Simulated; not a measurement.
# 1T-CrTe2 monolayer in a perpendicular field

Aim: how the 1T-CrTe2 monolayer screens a field along its normal, and what the field does to its bands. A positive field points along +c.

Calculated with an electronic-structure code; plane-wave DFT, r2SCAN-D4, built-in PAW, in the first sound run; inputs show where later runs differ.

## (1) The structure

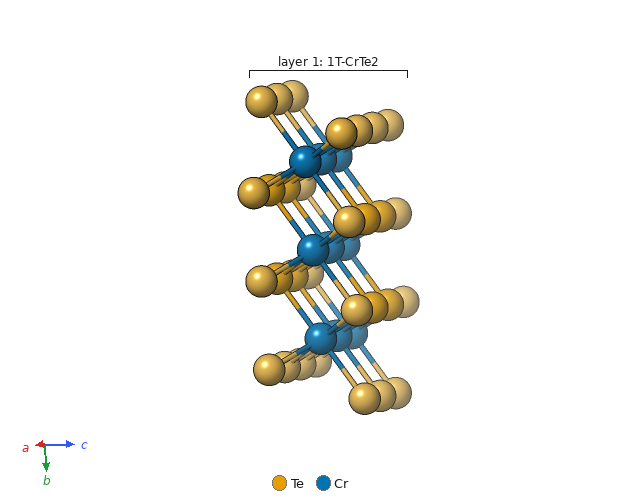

The starting structure, seen from the side, with the c axis across the page (tellurium orange, chromium blue). 2×2×1 cells are drawn. Some periodic images of atoms are drawn too.

The cell holds 3 atoms: 2 Te and 1 Cr. Cell: a = 3.690 Å, b = 3.690 Å, c = 37.355 Å, α = 90.0°, β = 90.0°, γ = 120.0°. Vacuum lies along c.

## (2) Relaxing the slab

The starting cell is a guess, so the in-plane lattice and the atoms are relaxed first, with the slab cut off from its images along the normal.

Input file input.yaml:

```yaml
crystal:
  lattice:
    - [3.69, 0.0, 0.0]
    - [-1.845, 3.19563374, 0.0]
    - [0.0, 0.0, 37.3553769996]
  atoms:
    - { symbol: Te, position: [0.6666666667, 0.3333333333, 0.4577654242] }
    - { symbol: Cr, position: [0.0, 0.0, 0.5], spin: 3.0 }
    - { symbol: Te, position: [0.3333333333, 0.6666666667, 0.5422345758] }
  periodic: [true, true, false]
magnetization:
  spin_polarized: true
kpoints:
  mp_grid: { grid: [12, 12, 1] }
hamiltonian:
  xc: r2scan
  dispersion: d4
scf:
  occupations: { method: fermi_dirac, width: 0.05 }
  convergence: { dr2_threshold: 1.0e-09 }
relax:
  f_tol: 0.004
  max_steps: 90
  cell: {}
output:
  write_potential: true
  write_density: true
  volumetric_format: npy
```

On the command line:

```bash
> dft run input.yaml --threads 4 --pin off --max-ram 12288MiB --backend cpu --events-out ev --progress --plain --runs-dir out
```

Numbers of over 12 decimals in the logs are rounded to 6 here.

The log of the run:

```text
Warning: relax.cell: scf.convergence.dr2_threshold = 1e-9 eV is looser than the 1.73346332525e-10 eV advised for a relaxation that steers and ends on the stress (1e-10 eV for each atom of the cell: 3, times the square of relax.cell.stress_2d_tol = 0.05 N/m over 13.2 Å (the atoms' height at the walk's start and 5 Å past either face), 3.801e-2 GPa, over a crystal's default 0.05). What an SCF threshold leaves in a stress goes as its square root, and in the free energy as the threshold itself, and one threshold admits the most on a small cell: [figures from the program's tests cut] Set scf.convergence.dr2_threshold to 1.73346332525e-10 eV or tighter. [rest of the remark cut]
Engine: dft, aarch64-unknown-linux-gnu
Pseudopotentials: kind: paw
Pseudopotential: Te, paw, valence charge 16, recommended cutoff 500 eV (meta_gga), Te.paw
Pseudopotential: Cr, paw, valence charge 14, recommended cutoff 500 eV (meta_gga), Cr.paw
Functional definition: r2SCAN
  parameter k0 = 0.174
  parameter k1 = 0.065
  parameter a1 = 4.9479
  exchange = r2scan_x(k0 = k0, k1 = k1, a1 = a1)
  correlation = r2scan_c
Crystal: 3 atoms, lattice volume = 440.490 Å³
Basis set: ecut = 500 eV, 11249 PW (Γ), exchange–correlation on 108×108×1152 points (64 copies of the dense FFT grid, shifted against one another)
Bands: 30, of which v1, the nominal top of the filled ones, is band 23 counted from 1 (22 counted from 0)
Symmetry: 12 space group operations
Space group: P-3m1 (ITA 164), of the structure as read, at distance tolerance 7.6e-5 Å
Magnetic group: BNS 164.85 (UNI 1315), of the structure as read, at distance tolerance 7.6e-5 Å
k-points: 19 of 144
Non-local potential: Te, projectors of the file, l = 0: 2, l = 1: 2, l = 2: 2, l = 3: 2
Non-local potential: Cr, projectors of the file, l = 0: 3, l = 1: 2, l = 2: 3, l = 3: 1
PAW form: soft (Blöchl's): semilocal exchange-correlation on the pseudo side does not see the compensation charge
PAW frozen core: Te, regenerated for the run's functional (the file was generated under x = pbe(κ = 0.804, μ = 0.219515), c = pbe(β = 0.066725))
PAW frozen core: Cr, regenerated for the run's functional (the file was generated under x = pbe(κ = 0.804, μ = 0.219515), c = pbe(β = 0.066725))
PAW one-centre angular grid: Te, 590 points (default); XC on 160 Gauss nodes
PAW one-centre angular grid: Cr, 590 points (default); XC on 160 Gauss nodes
Initial density: superposition of atomic densities (neutral atoms: chi_scale 0, normalization atom)
Starting moments: Σ|m| = 3 μB on 1 of 3 sites
Initial wavefunctions: pseudopotential atomic-orbital guess
Functional: x = r2scan, c = r2scan; τ floored in thin density (d = 2e-4 eV/Å³)
SCF iter   1: F=—  HF=-17373.937692 eV  |F-HF|=—  |Δ(HF+E_count)|=         —  Δρ=1.66e-2 (↑1.66e-2 ↓1.50e-2)  dr2=4.33e0  dr2_τ=2.06e-2  dr2_m=8.95e-2  M=2.347 μB ∫|m|=3.137 μB  β_m=1.00  ethr=3.10e-3  ⟨swp⟩=18.0  Hψ=8904  notcnv=0
Mixer restart at iter 1: flushing history
preconditioner: auto → LDOS  [metal: Δε(μ)=0.032 eV  Ē_g=8.621 eV  σ=0.050 eV  W_gap=0.16  n_scr=22 (ndim 8)  ℏωp=7.5 eV  f_vac=0.796  D(μ)=2.26/eV (n_scr^D=10)]
spin=Collinear: LDOS preconditioning applied to the charge; magnetization (m = ρ↑ − ρ↓) channel mixes plain (no charge-response kernel on spin).
SCF iter   2: F=—  HF=-17373.601132 eV  |F-HF|=—  |Δ(HF+E_count)|=   3.37e-1  Δρ=1.07e-2 (↑5.92e-3 ↓1.07e-2)  dr2=1.39e0  dr2_τ=5.64e-3  dr2_m=3.58e-2  M=2.360 μB ∫|m|=3.342 μB  β_m=0.80  ethr=3.10e-3  ⟨swp⟩=3.2  Hψ=2767  notcnv=0  defer=72  κ⁻¹=1.0e0(r=1)
SCF iter   3: F=—  HF=-17373.488151 eV  |F-HF|=—  |Δ(HF+E_count)|=   1.13e-1  Δρ=2.82e-3 (↑2.45e-3 ↓2.82e-3)  dr2=8.61e-2  dr2_τ=7.34e-4  dr2_m=1.08e-2  M=2.380 μB ∫|m|=3.498 μB  β_m=1.00  ethr=3.03e-3  ⟨swp⟩=3.2  Hψ=2007  notcnv=0  defer=75  κ⁻¹=6.2e-2(r=2)
SCF iter   4: F=—  HF=-17373.554383 eV  |F-HF|=—  |Δ(HF+E_count)|=         —  Δρ=2.37e-3 (↑2.37e-3 ↓1.30e-3)  dr2=1.18e-2  dr2_τ=5.36e-4  dr2_m=8.92e-3  M=2.443 μB ∫|m|=3.637 μB  β_m=1.00  ethr=1.87e-4  ⟨swp⟩=3.8  Hψ=2637  notcnv=0  defer=79  κ⁻¹=6.2e-2(r=2)
SCF iter   5: F=—  HF=-17373.562573 eV  |F-HF|=—  |Δ(HF+E_count)|=   8.19e-3  Δρ=7.98e-4 (↑7.98e-4 ↓6.78e-4)  dr2=4.19e-3  dr2_τ=9.69e-5  dr2_m=3.80e-4  M=2.442 μB ∫|m|=3.670 μB  β_m=1.00  ethr=2.57e-5  ⟨swp⟩=3.0  Hψ=2396  notcnv=0  defer=79  κ⁻¹=2.1e-3(r=3)
SCF iter   6: F=—  HF=-17373.572749 eV  |F-HF|=—  |Δ(HF+E_count)|=   1.02e-2  Δρ=3.16e-4 (↑3.16e-4 ↓3.05e-4)  dr2=7.44e-4  dr2_τ=2.59e-5  dr2_m=2.44e-5  M=2.441 μB ∫|m|=3.695 μB  β_m=1.00  ethr=9.10e-6  ⟨swp⟩=3.0  Hψ=2458  notcnv=0  defer=79  κ⁻¹=1.7e-4(r=4)
SCF iter   7: F=—  HF=-17373.576672 eV  |F-HF|=—  |Δ(HF+E_count)|=   3.92e-3  Δρ=1.32e-4 (↑1.32e-4 ↓1.13e-4)  dr2=9.77e-5  dr2_τ=3.16e-6  dr2_m=1.87e-5  M=2.444 μB ∫|m|=3.685 μB  β_m=1.00  ethr=1.62e-6  ⟨swp⟩=3.0  Hψ=2514  notcnv=0  defer=79  κ⁻¹=2.9e-5(r=5)
SCF iter   8: F=—  HF=-17373.577279 eV  |F-HF|=—  |Δ(HF+E_count)|=   6.08e-4  Δρ=5.37e-5 (↑5.37e-5 ↓4.55e-5)  dr2=1.44e-5  dr2_τ=5.99e-7  dr2_m=2.12e-6  M=2.448 μB ∫|m|=3.673 μB  β_m=1.00  ethr=2.12e-7  ⟨swp⟩=3.3  Hψ=2437  notcnv=0  defer=79  κ⁻¹=2.5e-6(r=6)
SCF iter   9: F=—  HF=-17373.577316 eV  |F-HF|=—  |Δ(HF+E_count)|=   3.65e-5  Δρ=2.17e-5 (↑2.17e-5 ↓2.08e-5)  dr2=1.91e-6  dr2_τ=1.28e-7  dr2_m=3.19e-7  M=2.449 μB ∫|m|=3.672 μB  β_m=1.00  ethr=3.14e-8  ⟨swp⟩=3.0  Hψ=2172  notcnv=0  defer=79  κ⁻¹=7.1e-7(r=7)
SCF iter  10: F=—  HF=-17373.577321 eV  |F-HF|=—  |Δ(HF+E_count)|=   5.14e-6  Δρ=1.30e-5 (↑1.01e-5 ↓1.30e-5)  dr2=3.34e-7  dr2_τ=3.39e-8  dr2_m=1.74e-7  M=2.448 μB ∫|m|=3.673 μB  β_m=1.00  ethr=4.15e-9  ⟨swp⟩=3.5  Hψ=2455  notcnv=0  defer=79  κ⁻¹=1.4e-7(r=8)
SCF iter  11: F=—  HF=-17373.577323 eV  |F-HF|=—  |Δ(HF+E_count)|=   2.39e-6  Δρ=3.18e-6 (↑3.18e-6 ↓2.73e-6)  dr2=4.65e-8  dr2_τ=1.56e-9  dr2_m=1.38e-9  M=2.447 μB ∫|m|=3.675 μB  β_m=1.00  ethr=7.26e-10  ⟨swp⟩=3.4  Hψ=2379  notcnv=0  defer=79  κ⁻¹=3.4e-8(r=8)
SCF iter  12: F=—  HF=-17373.577324 eV  |F-HF|=—  |Δ(HF+E_count)|=   1.21e-7  Δρ=2.13e-6 (↑2.13e-6 ↓1.34e-6)  dr2=1.22e-8  dr2_τ=5.25e-10  dr2_m=1.89e-9  M=2.447 μB ∫|m|=3.675 μB  β_m=1.00  ethr=1.01e-10  ⟨swp⟩=4.1  Hψ=2600  notcnv=0  defer=79  κ⁻¹=3.9e-7(r=8)
SCF iter  13: F=—  HF=-17373.577324 eV  |F-HF|=—  |Δ(HF+E_count)|=   8.65e-8  Δρ=5.95e-7 (↑5.95e-7 ↓4.45e-7)  dr2=1.44e-9  dr2_τ=3.83e-11  dr2_m=4.07e-10  M=2.448 μB ∫|m|=3.674 μB  β_m=1.00  ethr=2.64e-11  ⟨swp⟩=2.9  Hψ=2183  notcnv=0  defer=79  κ⁻¹=2.5e-7(r=8)
[...]
preconditioner: auto → LDOS  [metal: Δε(μ)=0.019 eV  Ē_g=8.303 eV  σ=0.050 eV  W_gap=0.09  n_scr=16 (ndim 8)  ℏωp=7.5 eV  f_vac=0.796  D(μ)=1.70/eV (n_scr^D=8)]
spin=Collinear: LDOS preconditioning applied to the charge; magnetization (m = ρ↑ − ρ↓) channel mixes plain (no charge-response kernel on spin).
SCF iter   2: F=—  HF=-17373.648776 eV  |F-HF|=—  |Δ(HF+E_count)|=   8.50e-5  Δρ=3.05e-6 (↑3.05e-6 ↓2.76e-6)  dr2=1.89e-7  dr2_τ=4.54e-9  dr2_m=7.76e-9  M=2.555 μB ∫|m|=3.806 μB  β_m=1.00  ethr=1.60e-9  ⟨swp⟩=5.0  Hψ=3172  notcnv=0  κ⁻¹=1.0e0(r=1)
SCF iter   3: F=—  HF=-17373.648776 eV  |F-HF|=—  |Δ(HF+E_count)|=   1.47e-7  Δρ=2.05e-6 (↑2.05e-6 ↓1.89e-6)  dr2=9.96e-8  dr2_τ=7.24e-10  dr2_m=1.11e-9  M=2.555 μB ∫|m|=3.806 μB  β_m=1.00  ethr=4.11e-10  ⟨swp⟩=1.8  Hψ=1384  notcnv=0  κ⁻¹=2.0e-3(r=2)
SCF iter   4: F=—  HF=-17373.648776 eV  |F-HF|=—  |Δ(HF+E_count)|=   7.52e-8  Δρ=1.60e-6 (↑1.60e-6 ↓1.48e-6)  dr2=5.93e-8  dr2_τ=4.33e-10  dr2_m=5.41e-10  M=2.555 μB ∫|m|=3.806 μB  β_m=1.00  ethr=2.17e-10  ⟨swp⟩=1.8  Hψ=1314  notcnv=0  κ⁻¹=1.6e-4(r=3)
SCF iter   5: F=—  HF=-17373.648776 eV  |F-HF|=—  |Δ(HF+E_count)|=   8.72e-8  Δρ=8.57e-7 (↑8.57e-7 ↓8.05e-7)  dr2=1.64e-8  dr2_τ=1.30e-10  dr2_m=1.11e-10  M=2.555 μB ∫|m|=3.806 μB  β_m=1.00  ethr=1.29e-10  ⟨swp⟩=2.3  Hψ=1614  notcnv=0  κ⁻¹=4.1e-5(r=4)
SCF iter   6: F=—  HF=-17373.648776 eV  |F-HF|=—  |Δ(HF+E_count)|=   2.98e-8  Δρ=3.54e-7 (↑3.54e-7 ↓2.85e-7)  dr2=1.64e-9  dr2_τ=1.25e-11  dr2_m=5.53e-11  M=2.555 μB ∫|m|=3.806 μB  β_m=1.00  ethr=3.58e-11  ⟨swp⟩=3.4  Hψ=2350  notcnv=0  κ⁻¹=2.1e-6(r=5)
SCF iter   7: F=—  HF=-17373.648776 eV  |F-HF|=—  |Δ(HF+E_count)|=   5.95e-9  Δρ=9.19e-8 (↑9.19e-8 ↓7.33e-8)  dr2=1.13e-10  dr2_τ=1.83e-12  dr2_m=3.37e-12  M=2.555 μB ∫|m|=3.806 μB  β_m=1.00  ethr=3.57e-12  ⟨swp⟩=3.1  Hψ=1908  notcnv=0  κ⁻¹=2.0e-6(r=6)
iter 8 met the thresholds in force, and the SCF goes on: an eigenvalue changes by 4.83 meV, over its tolerance of 1.08 meV (output.eigenvalues, Limitations)
SCF iter   8: F=-17373.648776 eV  HF=-17373.648776 eV  |F-HF|=7.68e-10  |Δ(HF+E_count)|=  7.86e-10  Δρ=8.23e-8 (↑8.23e-8 ↓7.42e-8)  dr2=1.34e-10  dr2_τ=9.81e-13  dr2_m=4.53e-13  M=2.555 μB ∫|m|=3.806 μB  β_m=1.00  ethr=1.00e-12  ⟨swp⟩=12.1  Hψ=7895  notcnv=0  κ⁻¹=1.8e-6(r=7)
iter 9 met the thresholds in force, and the SCF goes on: an eigenvalue changes by 3.67 meV, over its tolerance of 1.02 meV (output.eigenvalues, Limitations)
SCF iter   9: F=-17373.648776 eV  HF=-17373.648776 eV  |F-HF|=3.20e-10  |Δ(HF+E_count)|=  5.31e-10  Δρ=3.68e-8 (↑3.68e-8 ↓3.35e-8)  dr2=2.56e-11  dr2_τ=2.29e-13  dr2_m=3.50e-13  M=2.555 μB ∫|m|=3.806 μB  β_m=1.00  ethr=1.00e-12  ⟨swp⟩=7.3  Hψ=5407  notcnv=0
Mixer restart at iter 9: flushing history
SCF iter  10: F=-17373.648776 eV  HF=-17373.648776 eV  |F-HF|=1.93e-10  |Δ(HF+E_count)|=  2.11e-10  Δρ=8.08e-8 (↑8.08e-8 ↓3.89e-8)  dr2=1.41e-10  dr2_τ=4.94e-13  dr2_m=2.20e-12  M=2.555 μB ∫|m|=3.806 μB  ethr=1.00e-12  ⟨swp⟩=8.1  Hψ=5904  notcnv=0
SCF 6 converged in 10 iterations: F = -17373.648776 eV  dr2 = 1.41e-10
relax step   6: F+E_penalty+E_count = -17373.64877647 eV  Δ(F+E_penalty+E_count) = +5.594e-5 eV  max|allowed force component| = 4.131e-4 eV/Å  Δτ_max = 0.0000 Å  P = -0.011 N/m  Ω = 439.121 Å³  fix = [c, alpha, beta]  reactions: c -0.000 N/m  stress off target by 1.05e-2 N/m on what of the cell is left free  SCF on the basis re-selected at this cell (its energy is not comparable with the rows above)  (10 SCF iters)
basis re-selected at this cell: Δ(F+E_penalty+E_count) = +5.594e-5 eV, ΔP = -0.002 N/m vs the last step (what re-selecting the basis moved, of the pressure what is left beyond the Pulay correction that the steps carried, after the strain that the cell walked since its last selection, with what the two solves' SCF thresholds leave and, on support functions, any second-order correction that the steps lacked; it is no m [...]
WARN: The output density's exchange-correlation potential varies sharply where the density is thin. Do not read a vacuum level from v_tot or v_xc, or from such a field of the output density. On a cell that repeats whose density bears no net charge and no dipole along the vacuum's axis use v_es (v_loc + v_h of the components); under efield.dipole_correction with no amplitude use v_es + v_field, which holds any externa [...]
SCF converged after 10 iterations
Stability not checked: this state was not tested for a lower state beside it, because the mixer in use, unlike msr1, does not test its closes by its own steps (another_mixer; see scf.mixing.algorithm and scf.lower_state_search)
an eigenvalue changed by more than its tolerance at an iteration that met the thresholds in force, so the SCF went on 2 times, its first undamped step at iteration 9: the last check found none over its tolerance
Magnetization: 2.5553 μB (24.2776 up, 21.7224 down)
Absolute magnetization: 3.8117 μB (∫|ρ↑−ρ↓|, with the PAW one-centre terms)
Spin contamination: 0.3606 ħ² per cell (⟨S²⟩ above its minimum at these occupations)
Per-site moments (μB) at R_I (Å): [(-0.184460, 1.117288), (2.947294, 1.117288), (-0.184460, 1.117288)]
Free energy (F): -17373.648776 eV
Harris-Foulkes:  -17373.648776 eV  (|F-HF|=1.93e-10)
Internal energy: -17373.635700 eV  (E = F + TS)
E sigma→0 (E₀):  -17373.642238 eV
Entropy (-TS):   -0.013076 eV (-4.359 meV/atom)
Fermi energy:    -5.513905 eV
--- Per-component energies (eV) ---
  E_band       = -1475.148381
  E_kinetic    = 702.954529
  E_local      = -128268.183790  (includes V_loc(G=0)·N_el)
  E_nonlocal   = -536.519938
  E_hartree    = 64028.868460
  E_xc         = -366.414169
  E_vxc        = -421.157579  (∫ρ·V_xc dr)
  E_paw        = -10579.894416  (= ΣΔE_a)
  E_vpaw       = -1036.298506  (= ΣTr[D̂ρ^β])
  E_aug_tail   = 0.000151  (compensation charges beyond the density's cutoff)
  E_vtau       = 26.318379  (kinetic-family band-sum trace: ∫τ·v_τ [+ j·A + Jᵃ·Aᵃ] dr)
  E_ewald      = 57645.606508
  E_disp       = -0.350419  (pairwise vdW)
  E_core_change = 0.297384  (= ΣΔE_core)
  E_smearing   = -0.013076  (= −TS)
  E_closure    = -0.000000  (closes the sum)
  Σ components = -17373.648776   (vs F -17373.648776, Δ=0.00e0)
--- Forces (eV/Å), atoms counted from 1 ---
  atom   1  Te    -0.00000000     0.00000000    -0.00041315
  atom   2  Cr     0.00000000     0.00000000     0.00000000
  atom   3  Te     0.00000000    -0.00000000     0.00041315
  max |Σ_I F_I| component: 8.67e-19 eV/Å
--- 2D stress c σ (N/m, compression-positive) ---
       -0.010523       0.000000      -0.000000
       -0.000000      -0.010523       0.000000
       -0.000000       0.000000      -0.000000
  P = ½ c Tr σ = -0.0105 N/m
--- Band table (eV; the first three rows and the last of 38) ---
  k-point 0 ↑: bands = [... 19 lower, -6.7597, -6.7597, -6.7045, -6.5263, -3.6288, -3.6288, -2.0875, -2.0875, ... 3 higher]
  k-point 1 ↑: bands = [... 19 lower, -6.9245, -6.8198, -6.7357, -6.2782, -4.1299, -3.7500, -2.6265, -2.2008, ... 3 higher]
  k-point 2 ↑: bands = [... 19 lower, -7.2815, -6.9735, -6.8169, -6.0260, -5.0548, -4.0981, -3.4734, -2.4162, ... 3 higher]
  k-point 18 ↓: bands = [... 19 lower, -8.2911, -6.9993, -6.9993, -2.3890, -2.3172, -2.3172, -2.1176, -2.1176, ... 3 higher]
  the weakly bound empty levels are not read free of the cell's end (no_gap_told)
--- Relaxed structure (5 steps of the walk, 5 accepted, 1 SCFs on fresh bases) ---
  F+E_penalty+E_count = -17373.64877647 eV   max|allowed force component| = 4.131e-4 eV/Å   (the final SCF, on the basis selected at the relaxed cell)
  cell:  # Å, volume = 439.1213 Å³
    - [3.684261, 0, 0]
    - [-1.842131, 3.190664, 0]
    - [0, 0, 37.3553769996]
  atoms:
    - { symbol: Te, position: [0.666667, 0.333333, 0.455111] }
    - { symbol: Cr, position: [0, 0, 0.500000] }
    - { symbol: Te, position: [0.333333, 0.666667, 0.544889] }
```

The job ended after 2.8 min (4 threads of Arm Neoverse V1, shared host; peak memory 1.9 GiB).

Relaxation path:

| step | energy less that of the first step (eV) | largest force component (eV/Å) | volume (Å³) |
| --- | --- | --- | --- |
| 1 | 0.0000 | 0.7587 | 440.49 |
| 2 | -0.0117 | 0.6145 | 438.54 |
| 3 | -0.0709 | 0.0628 | 439.83 |
| 4 | -0.0715 | 0.0064 | 439.31 |
| 5 | -0.0715 | 0.0004 | 439.12 |
| 6* | -0.0715 | 0.0004 | 439.12 |

Relaxation steps marked * repeat the geometry before them on a plane-wave basis chosen anew for their cell, so energy and pressure can jump there.

Forces are held to the 12 operations that the run works with; a distortion that breaks them can't arise in this run.

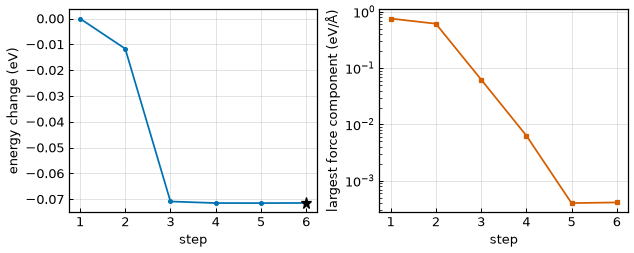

Energy and largest force along the relaxation. Stars mark steps on a basis chosen anew.

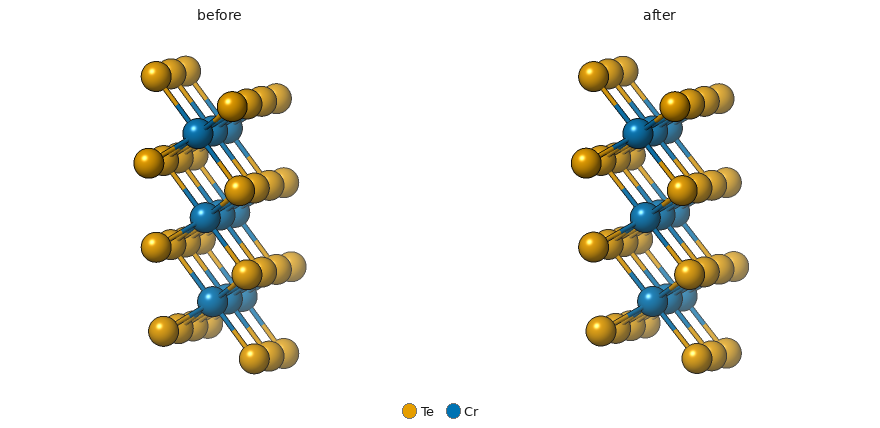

The structure before and after the relaxation, drawn at the same scale.

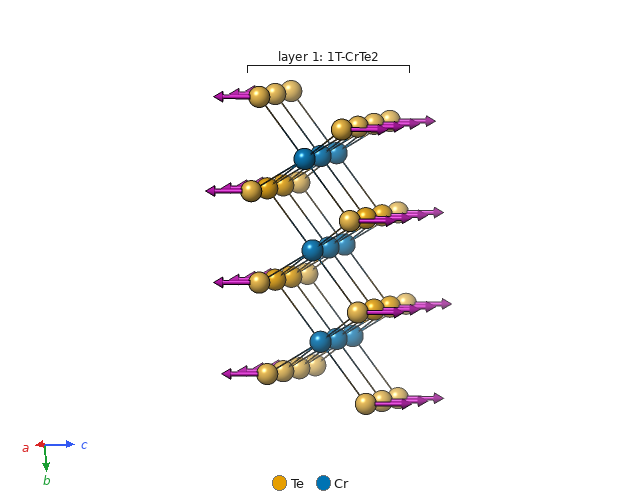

Displacements in the relaxation, exaggerated, measured against the changing cell; the longest in the cell stands for 0.10 Å. 2×2×1 cells are drawn. Some periodic images of atoms are drawn too.

| cell as run | before | after | change |
| --- | --- | --- | --- |
| a (Å) | 3.690 | 3.684 | -0.2 % |
| b (Å) | 3.690 | 3.684 | -0.2 % |

The atoms that moved most (Å, along periodic axes as changes of fractional coordinates times the final cell, across vacuum about the mean position):

| atom | dx | dy | dz | length |
| --- | --- | --- | --- | --- |
| Te1 | 0.000 | 0.000 | -0.099 | 0.099 |
| Te3 | 0.000 | 0.000 | 0.099 | 0.099 |

Final coordinates:

```xyz
3
Lattice="3.6843 0.0000 0.0000 -1.8421 3.1907 0.0000 0.0000 0.0000 37.3554" Properties=species:S:1:pos:R:3
Te    1.8421    1.0636   17.0008
Cr    0.0000    0.0000   18.6777
Te    0.0000    2.1271   20.3545
```

Numbers from this step:

```
energy at zero smearing : -17373.6422 eV
total moment            : 2.555 μB
site moments            : -0.1845, 2.947, -0.1845 μB
```

Site moment by atom:

| atom | site moment (μB) |
| --- | --- |
| Te1 | -0.18 |
| Cr2 | 2.95 |
| Te3 | -0.18 |

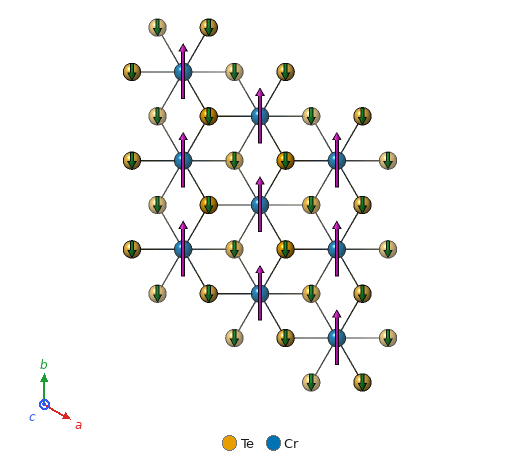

Site moment as arrows, the longest 2.95 μB. Up and down stand for the sign. Arrows give size and sign along the axis of quantisation, drawn up and down the page. Each arrow also spans its atom, so small moments look longer than they are. The two directions have two colours. 2×2×1 cells are drawn. Some periodic images of atoms are drawn too.

The lattice constant a goes from 3.690 to 3.684 Å.

(Part 1 of 4 ends here.)

[Logs are printed without paths, hosts, clocks, repeated set-up lines and the standing remarks that a program may print on its own settings, such as how far it seeks lower states.]

[Hosts, paths, dates, database ids (printed as entryN), source tags and the programs' standing remarks are cut or masked in the printed files.]

[Maps of the electrostatic potential energy from the program leave out the sawtooth potential of an applied field or a dipole correction, so their vacuum need not be flat; planar profiles and work functions include it.]
